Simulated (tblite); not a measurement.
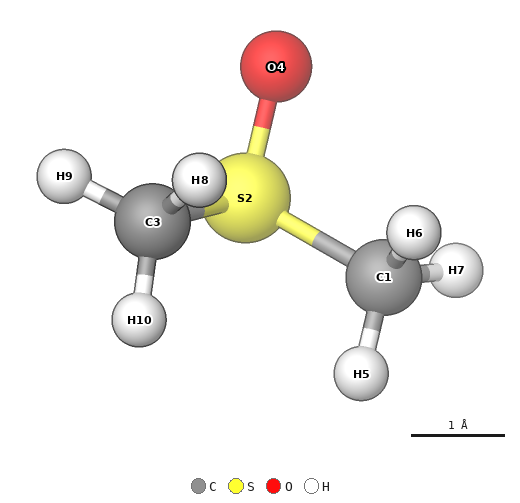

*The structure as given in the input (ball-and-stick view, seen at a tilt; atoms are numbered from 1 in the order of the input).*

Bond lengths as drawn: C–H 1.08 to 1.09 Å, C–S 1.85 Å and O–S 1.46 Å.

## Run report: C₂H₆OS, frequency calculation

The run: frequency calculation of C₂H₆OS (dimethyl sulfoxide). Method and program: GFN2-xTB harmonic vibrations, gas phase (tblite 0.8.0).

### The input
```
{"job": {"kind": "ir", "xc": "GFN2-xTB", "basis": "xTB"}, "charge": 0, "multiplicity": 1}
C     -1.344673     0.212912    -0.209615
S     -0.108732    -0.777857     0.747709
C      1.345376    -0.196342    -0.238871
O      0.006247    -0.124643     2.050041
H     -1.358024    -0.143278    -1.233091
H     -1.081930     1.263883    -0.163204
H     -2.315179     0.059108     0.250419
H      1.412095     0.884387    -0.182657
H      2.234512    -0.639382     0.197602
H      1.228073    -0.529479    -1.263389
```

The first line tells a small driver script what to run in tblite; the rest is the geometry in Å.

Run on 1 CPU thread, shared host.

Launch command:
```bash
OMP_NUM_THREADS=1 python <driver script> task.json out
```

### The program's output
```
mode    cm-1     km/mol
  1     119.4      0.05
  2     178.5      0.69
  3     269.8      0.16
  4     305.7      8.22
  5     362.3     12.62
  6     654.5     37.08
  7     664.4     72.03
  8     818.3      6.99
  9     867.1     28.60
 10     899.2     20.90
 11     938.1     55.41
 12    1144.9    323.98
 13    1283.5      1.26
 14    1290.3      6.93
 15    1431.2      6.72
 16    1443.0      1.41
 17    1452.3      0.21
 18    1463.4     11.87
 19    3053.8      0.05
 20    3055.0      0.92
 21    3065.1      4.86
 22    3068.7      7.60
 23    3073.0      0.83
 24    3076.7     25.72
ZPE 203.234  H(298)-E 221.231  G(298)-E 127.876 kJ/mol  S 313.12 J/(mol K)
```

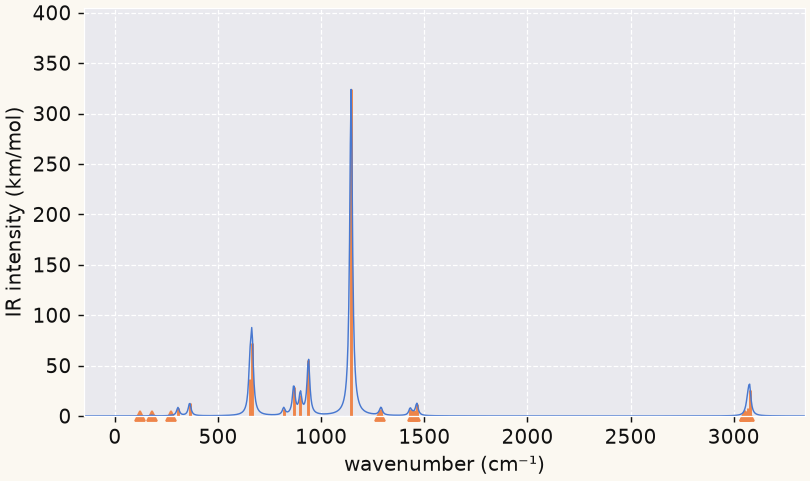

*Harmonic infrared spectrum, unscaled: sticks (degenerate modes added up, dark ones marked on the axis) with a Lorentzian envelope of 16 cm⁻¹ full width, scaled to the tallest stick.*

24 modes from 119 to 3077 cm⁻¹, none imaginary. The strongest line is at 1145 cm⁻¹ (324 km/mol).

### Results in brief

```csv
quantity,value
outcome,converged
total energy,−397.8626 eV
zero-point energy,48.5740 kcal/mol
peak memory,0.19 GiB
```

Timing: the GFN2-xTB harmonic vibrations run behind this (10 atoms in its input) took 0.19 s on one thread of Arm Neoverse V1. The machine was shared with other jobs.
